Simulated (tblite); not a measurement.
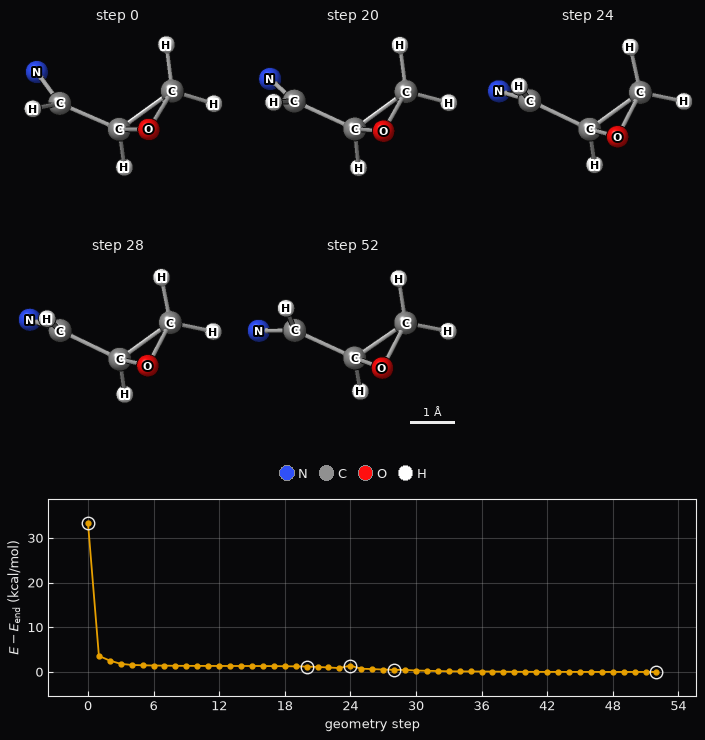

Frames of a relaxation of C$_{3}$H$_{4}$NO (multiplicity 2), marked on the history of the run. The picture is a ball-and-stick view, seen face on.

These are results of GFN2-xTB geometry optimisation, gas phase in tblite 0.8.0, not measurements. 

Q: Describe the path.

A: The atom that moves furthest after the best rigid fit is an H atom (0.81 Å). Largest moves by element: H 0.81 Å, N 0.73 Å, O 0.24 Å, C 0.14 Å. Near-neighbour distances that change, for instance: C–N 1.441 → 1.219 Å, C–O 1.447 → 1.395 Å, C–C 1.506 → 1.471 Å, C–C 1.478 → 1.501 Å. Among the angles between lasting bonds that change: C–C–H 119.1° → 111.3°, N–C–C 120.1° → 126.6°, C–C–O 113.6° → 118.1°. Among other motions, torsion angles change about C–C by about 50°. After 52 geometry steps the energy has fallen by 33.4 kcal/mol. The run took 0.16 s on 1 thread of Arm Neoverse V1, with other jobs on the host. From step 0 to 20: an H atom moves most (0.20 Å), energy −32.2 kcal/mol. From step 20 to 24: an H atom moves most (0.44 Å), energy +0.23 kcal/mol. From step 24 to 28: an H atom moves most (0.08 Å), energy −0.95 kcal/mol. From step 28 to 52: the N atom moves most (0.28 Å), energy −0.48 kcal/mol.

```json
{"step": "0", "E − E(0), kcal/mol": "0.00"}
{"step": "1", "E − E(0), kcal/mol": "-29.85"}
{"step": "2", "E − E(0), kcal/mol": "-30.91"}
{"step": "3", "E − E(0), kcal/mol": "-31.63"}
{"step": "4", "E − E(0), kcal/mol": "-31.87"}
{"step": "5", "E − E(0), kcal/mol": "-31.95"}
{"step": "6", "E − E(0), kcal/mol": "-32.01"}
{"step": "7", "E − E(0), kcal/mol": "-32.03"}
{"step": "8", "E − E(0), kcal/mol": "-32.07"}
{"step": "9", "E − E(0), kcal/mol": "-32.08"}
{"step": "10", "E − E(0), kcal/mol": "-32.09"}
{"step": "12", "E − E(0), kcal/mol": "-32.10"}
{"step": "14", "E − E(0), kcal/mol": "-32.11"}
{"step": "17", "E − E(0), kcal/mol": "-32.14"}
{"step": "19", "E − E(0), kcal/mol": "-32.20"}
{"step": "21", "E − E(0), kcal/mol": "-32.32"}
{"step": "23", "E − E(0), kcal/mol": "-32.58"}
{"step": "25", "E − E(0), kcal/mol": "-32.73"}
{"step": "28", "E − E(0), kcal/mol": "-32.97"}
{"step": "30", "E − E(0), kcal/mol": "-33.13"}
{"step": "32", "E − E(0), kcal/mol": "-33.24"}
{"step": "34", "E − E(0), kcal/mol": "-33.32"}
{"step": "37", "E − E(0), kcal/mol": "-33.36"}
{"step": "39", "E − E(0), kcal/mol": "-33.41"}
{"step": "41", "E − E(0), kcal/mol": "-33.42"}
{"step": "43", "E − E(0), kcal/mol": "-33.43"}
{"step": "45", "E − E(0), kcal/mol": "-33.44"}
{"step": "48", "E − E(0), kcal/mol": "-33.44"}
{"step": "50", "E − E(0), kcal/mol": "-33.44"}
{"step": "52", "E − E(0), kcal/mol": "-33.44"}
```
